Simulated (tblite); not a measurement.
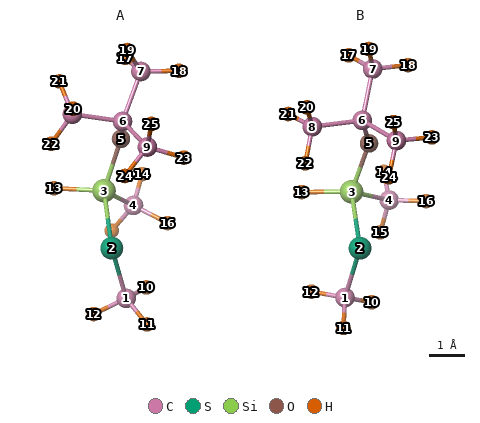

Two geometries of C6H16OSSi, drawn at one scale. One is the start of a relaxation, the other its converged end. The picture is a ball-and-stick view, seen from a free direction.

Computed with GFN2-xTB geometry optimisation, gas phase in tblite 0.8.0. 

Which one is relaxed?

Answer. Structure B is the relaxed one. The energy falls by 104.8 kJ/mol in 176 geometry steps. The largest move after the best rigid fit is that of H11, 1.26 Å. Largest moves by element: H 1.26 Å, C 0.61 Å, O 0.27 Å, Si 0.24 Å, S 0.24 Å. Some distances before and after: O5–C6 1.327 → 1.417 Å, S2–Si3 2.091 → 2.164 Å, C4–H16 1.148 → 1.086 Å, C6–C9 1.481 → 1.528 Å. Bond angles that change, for instance: O5–C6–C9 119.8° → 108.7°, S2–Si3–O5 121.2° → 111.0°, C4–Si3–H13 103.5° → 112.0°. Groups turn about C1–S2 by about 35°, S2–Si3 by about 30°, O5–C6 by about 25°. The run took 1.9 s on 1 thread of Arm Neoverse V1, on a shared host.
